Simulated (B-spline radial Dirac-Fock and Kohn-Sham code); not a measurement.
Rn, Fr, Ra, Ac, Th and Pa. The calculation used Dirac–Fock ΔSCF (average of configuration, Fermi nucleus, Breit and QED terms, no correlation) (a radial B-spline solver).

Predict the main features of the following plot. A Moseley plot: square roots of X-ray line energies of free neutral atoms against atomic number.

Kα1 runs from 83.78 keV (Rn) to 95.86 keV (Pa), and its square root rises by 0.128 √keV a unit of Z on average; Lα1 runs from 11.72 keV (Rn) to 13.29 keV (Pa), and its square root rises by 0.0442 √keV a unit of Z on average. The non-relativistic hydrogen-like slope for Kα1 is 0.101 √keV.

The result:

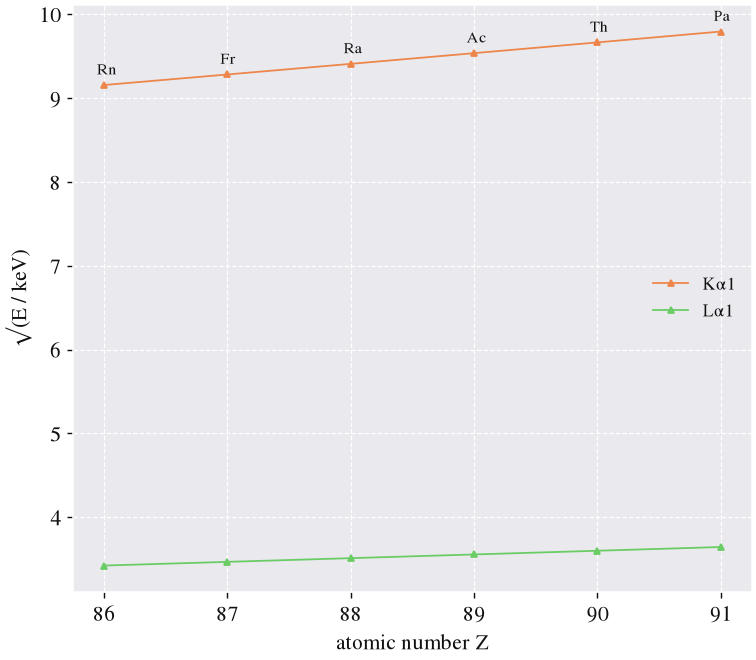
